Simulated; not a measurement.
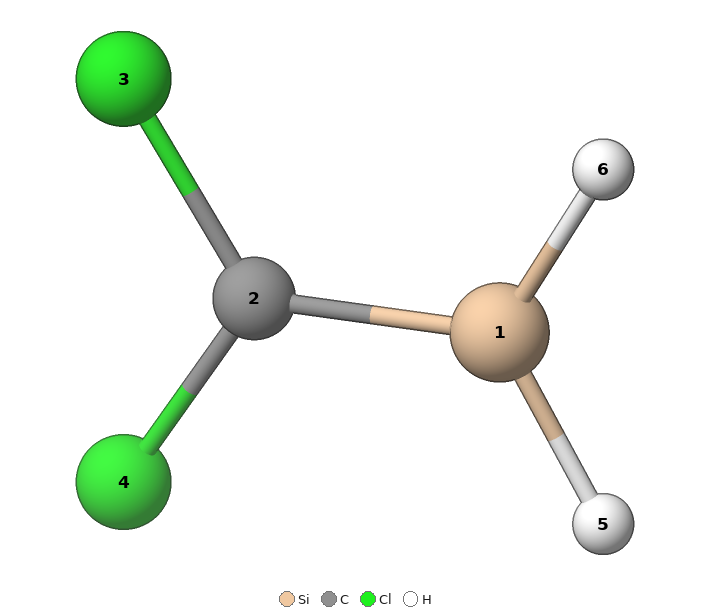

Computed geometry: PBE-D4/def2-SVP optimisation. No frequency run is at hand to confirm it as a minimum.

Give the bond lengths.

| bond | length (Å) |
| --- | --- |
| Si1–C2 | 1.752 |
| Si1–H5 | 1.489 |
| Si1–H6 | 1.489 |
| C2–Cl3 | 1.740 |
| C2–Cl4 | 1.740 |

Timing: the calculation behind this (6 atoms in its input) took 5.5 s on 2 threads of Arm Neoverse V2. The host was shared, so the time is rough. The program was a development build.
